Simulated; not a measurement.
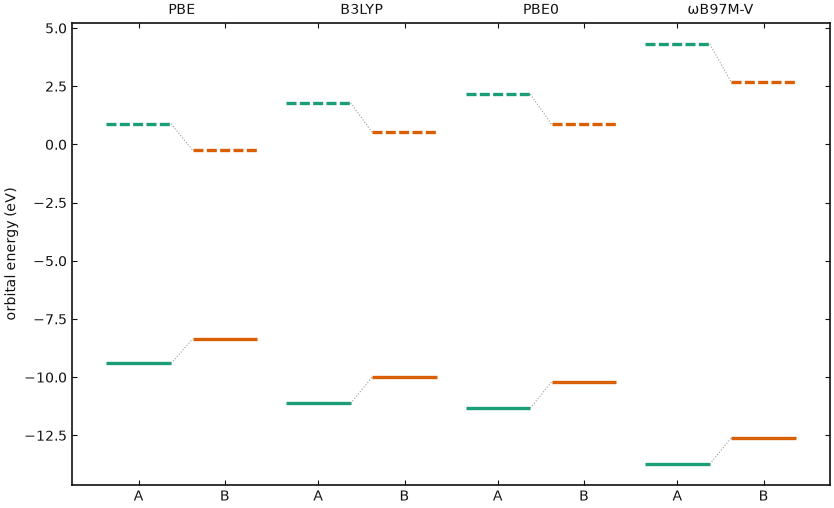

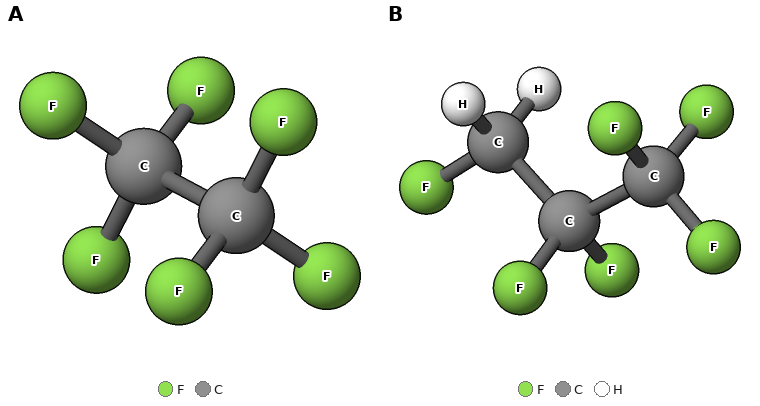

One change: A, C₂F₆ (SMILES FC(F)(F)C(F)(F)F), becomes B, C₃H₂F₆ (SMILES FCC(F)(F)C(F)(F)F). F on C is replaced by CH₂F (bound through C). HOMO (solid) and LUMO (dashed) computed in def2-TZVPP at PBE0-D4/def2-TZVP geometries, both minima by their frequencies, gas phase. Empty levels above zero depend strongly on the basis.

What does the change do to HOMO and LUMO?

PBE: the HOMO rises by 1.05 eV, the LUMO falls by 1.13 eV, and the separation goes from 10.29 to 8.11 eV. B3LYP: the HOMO rises by 1.13 eV, the LUMO falls by 1.27 eV, and the separation goes from 12.91 to 10.51 eV. PBE0: the HOMO rises by 1.13 eV, the LUMO falls by 1.30 eV, and the separation goes from 13.49 to 11.05 eV. ωB97M-V: the HOMO rises by 1.13 eV, the LUMO falls by 1.64 eV, and the separation goes from 18.04 to 15.27 eV.

Do the functionals agree on the effect?

They agree on the direction for both levels; the HOMO shift lies between 1.05 and 1.13 eV and the LUMO shift between −1.64 and −1.13 eV, while the separations themselves differ by up to 7.8 eV between functionals.

Caveats: one conformer of each flexible molecule.
